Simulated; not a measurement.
**Single-point calculation of Si$_{4}$H$_{10}$ (charge +1)**

- system: Si$_{4}$H$_{10}$, charge +1, multiplicity 2
- method: wB97X/6-31G*, UKS

The run did not end well. The geometry is that of the parent species in another charge or spin state. The geometry comes from this level: PBE0-D4/def2-TZVP.

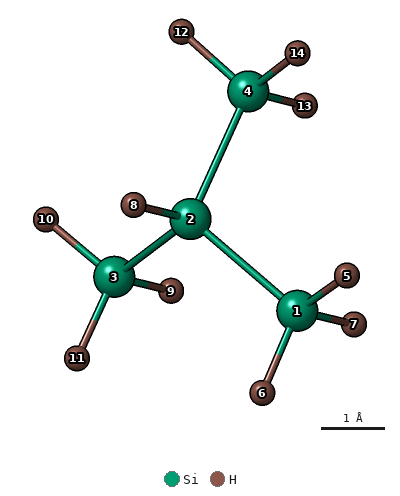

Figure 1. The input geometry (ball-and-stick view, seen at a tilt; atoms are numbered from 1 in the order of the input). Bond lengths as drawn: H–Si 1.49 Å and Si–Si 2.34 Å.

Input
```yaml
crystal:
  periodic: [false, false, false]
  atoms:
    - {symbol: Si, position_ang: [-1.586600, 0.449770, -1.468220]}
    - {symbol: Si, position_ang: [-0.437700, -0.033320, 0.509060]}
    - {symbol: Si, position_ang: [1.124000, 1.651140, 0.941090]}
    - {symbol: Si, position_ang: [0.660040, -2.085920, 0.297480]}
    - {symbol: H, position_ang: [-2.588800, -0.607930, -1.768740]}
    - {symbol: H, position_ang: [-2.287510, 1.758070, -1.365710]}
    - {symbol: H, position_ang: [-0.615640, 0.517850, -2.593590]}
    - {symbol: H, position_ang: [-1.409520, -0.107160, 1.639330]}
    - {symbol: H, position_ang: [2.091010, 1.722300, -0.187470]}
    - {symbol: H, position_ang: [1.875310, 1.366450, 2.193260]}
    - {symbol: H, position_ang: [0.452630, 2.971990, 1.075490]}
    - {symbol: H, position_ang: [1.404530, -2.417500, 1.542160]}
    - {symbol: H, position_ang: [1.628750, -2.008150, -0.829180]}
    - {symbol: H, position_ang: [-0.310500, -3.177580, 0.015050]}
basis:
  gaussian: {orbitals: 6-31G_st_-spherical.json}
total_charge: 1
magnetization: {spin_polarized: true, initial_magnetization: 1}
hamiltonian: {xc: {name: wB97X}}
accuracy: high
output: {orbitals: {seedname: orbitals}}
```

Machine: 1 thread of Intel Xeon (Granite Rapids), 96 GiB of memory available, shared host.

Launched with:
```bash
dft run in.yaml --threads 1 --pin off --max-ram 3480MiB --events-out events.jsonl --progress --plain --runs-dir runs
```

The program's output
```
Functional definition: wB97X
  name "wB97X"
  parameter omega = 0.3/bohr
  parameter cx = 0.157706
  parameter cx1 = 0.726479
  parameter cx2 = 1.04760
  parameter cx3 = -5.70635
  parameter cx4 = 13.2794
  parameter css1 = -4.33879
  parameter css2 = 18.2308
  parameter css3 = -31.7430
  parameter css4 = 17.2901
  parameter cos1 = 2.37031
  parameter cos2 = -11.3995
  parameter cos3 = 6.58405
  parameter cos4 = -3.78132
  exchange = spin_sum(e_x_unif_sr(omega)*poly(b97_u_x, 1 - cx, cx1, cx2, cx3, cx4)) + cx*exact_x_sr(omega)
      + exact_x_lr(omega)
  correlation = spin_sum(e_c_pw_same_spin*poly(b97_u_same, 1, css1, css2, css3, css4))
      + integral(e_c_pw_opposite_spin*poly(b97_u_opposite, 1, cos1, cos2, cos3, cos4))
2155 factors; integrals over basis functions are off by at most 8.4e-9 eV
560 factors; integrals over basis functions are off by at most 2.2e-9 eV
mean field evaluation 1: about -31659.8278 eV, gradient 7.2e0 eV
mean field evaluation 2: about -31660.4163 eV, gradient 2.1e0 eV
mean field evaluation 4: about -31660.5017 eV, gradient 3.2e-1 eV
mean field evaluation 8: about -31660.7005 eV, gradient 7.9e-2 eV
mean field evaluation 16: about -31660.7009 eV, gradient 3.0e-3 eV
mean field evaluation 32: about -31660.7015 eV, gradient 1.2e-4 eV
```

What the run reported

- outcome: stopped at the time limit
- wall time: 4.9 min
- peak memory: 1.4 GiB

The run was cut off by its time limit, so the output is incomplete.
